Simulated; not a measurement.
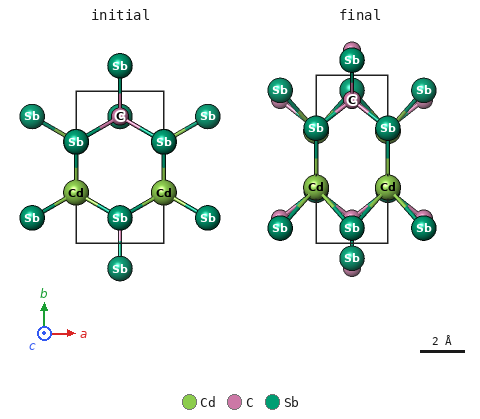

The structure of crystalline CdSb$_{2}$C (a generated structure, set up in Pmc2_1) before (left) and after (right) a relaxation, at one scale.

The picture is a ball-and-stick view of the cell of the calculation, seen along the c axis.

Level of theory: DFT, PBEsol, plane waves, PAW.

Input file:
```yaml
crystal:
  lattice:
    - [4.0029561377, 0.0, 0.0]
    - [0.0, 6.9333234109, 0.0]
    - [0.0, 0.0, 6.5368273728]
  atoms:
    - { symbol: Cd, position: [0.0, 0.3333333333, 0.0] }
    - { symbol: C, position: [0.5, 0.8333333333, 0.0] }
    - { symbol: C, position: [0.5, 0.1666666667, 0.5] }
    - { symbol: Cd, position: [0.0, 0.6666666667, 0.5] }
    - { symbol: Sb, position: [0.0, 0.3333333333, 0.625] }
    - { symbol: Sb, position: [0.5, 0.8333333333, 0.625] }
    - { symbol: Sb, position: [0.5, 0.1666666667, 0.125] }
    - { symbol: Sb, position: [0.0, 0.6666666667, 0.125] }
kpoints:
  mp_grid: { grid: [6, 4, 4] }
hamiltonian:
  xc: pbesol
scf:
  occupations: { method: fermi_dirac, width: 0.03 }
relax:
  f_tol: 0.01
  cell: {}
  max_steps: 120
```

Command:
```bash
dft run input.yaml --threads 4 --pin off --max-ram 4608MiB --backend cpu --events-out ev --progress --plain --runs-dir out
```

Q: Describe what moved and what it gained.

A: The run was cut off at its time limit before the relaxation converged, so the last structure is only a point on the way. After 23 accepted moves (26 points after the start) the energy has fallen by 587 meV per atom. The largest force component goes from 4.1 to 0.042 eV/Å. The pressure goes from 9.74 to −0.11 GPa. The line search rejected the trial steps at points 13, 19, 25 of the run. The largest moves relative to the cell, 0.79 Å, are those of Sb6 and Sb7. Sb7 goes along [0 −1 1]. Largest moves by element: Sb 0.79 Å, Cd 0.27 Å, C 0.17 Å. Cell: a 4.003 → 3.274 Å (−18.2 %), b 6.933 → 7.656 Å (+10.4 %), c 6.537 → 7.304 Å (+11.7 %). Volume +0.9 %. Among the contacts that change: Cd1–Sb7 2.451 → 3.008 Å, Cd1–Sb8 2.451 → 2.834 Å, Cd1–Sb5 2.451 → 2.795 Å, C2–Sb8 2.451 → 2.148 Å. Bond angles that change, for instance: Sb7–Cd1–Sb7 109.5° → 66.0°, Cd1–Sb7–Cd1 109.5° → 66.0°, C2–Sb7–C3 109.5° → 137.7°. The space group stays Pmc2_1 (No. 26). Cost: 5.7 min on 4 threads of Arm Neoverse V1, on a shared host, peak memory 0.73 GiB.
